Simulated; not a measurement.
Consider CH7LiN2Si.

Input

```
crystal:
  periodic: [false, false, false]
  atoms:
    - {symbol: C, position_ang: [-1.555135, -1.747115, 0.927297]}
    - {symbol: Li, position_ang: [-1.966542, 0.917714, -1.910524]}
    - {symbol: "N", position_ang: [-1.741414, 1.177692, -0.189223]}
    - {symbol: "N", position_ang: [0.772254, -0.124856, 0.504610]}
    - {symbol: Si, position_ang: [-0.875073, -0.266201, -0.025300]}
    - {symbol: H, position_ang: [-1.876398, 1.759386, 0.634135]}
    - {symbol: H, position_ang: [-0.998345, -0.700256, -1.529648]}
    - {symbol: H, position_ang: [-0.941627, -2.651037, 0.770428]}
    - {symbol: H, position_ang: [-1.573599, -1.536789, 2.009768]}
    - {symbol: H, position_ang: [-2.583839, -1.974426, 0.605898]}
    - {symbol: H, position_ang: [1.324866, -0.927939, 0.786957]}
    - {symbol: H, position_ang: [1.355464, 0.639051, 0.179456]}
basis:
  gaussian: {orbitals: def2-TZVPD}
hamiltonian: {xc: pbe0}
output: {forces: true, orbitals: {seedname: orbitals}}
```

Command:

```sh
dft run input.yaml --threads 2 --pin off --max-ram 4350MiB --events-out events.jsonl --progress --plain --runs-dir runs
```

Geometry: B3LYP-D3(BJ)/def2-SVP.

Theory: isolated molecule in a Gaussian basis; Kohn-Sham density functional theory, functional PBE0.

> What will maps of the electron density and electron localisation function show?

Si–N (1.69 Å): the density is about 1.2 e/Å³ at the midpoint; the ELF peaks at about 0.90 between the atoms; a shared but strongly polarised pair.
Li–N (1.76 Å): ρ is about 0.63 e/Å³ halfway; the ELF peaks at about 0.90 in the valence shell of N, 0.7 Å from its nucleus, and falls to about 0.15 next to Li (an ionic contact with no shared pair).
Li–Si (2.48 Å): ρ at the midpoint is about 0.29 e/Å³; the ELF is about 0.25 at the midpoint.
N–H (1.02 Å): ρ is about 2.8 e/Å³ halfway; the ELF climbs to about 1 towards the hydrogen, as it does in any bond to H (a covalent bond by its length).

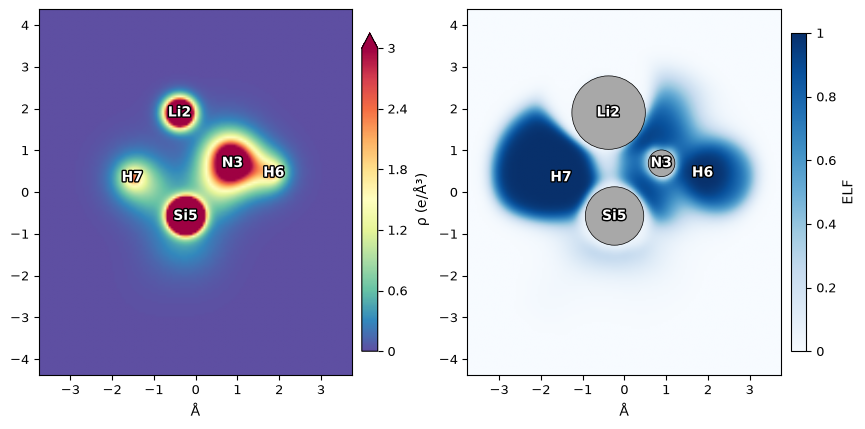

Computed electron density and electron localisation function on the plane of atoms Li2, Si5 and H7, in this order. Grey discs cover the atomic cores in the ELF map. 

The run behind this (12 atoms in its input) needed 8.1 s of wall time on 2 threads of Arm Neoverse V1. The host was shared, and the program was a development build.
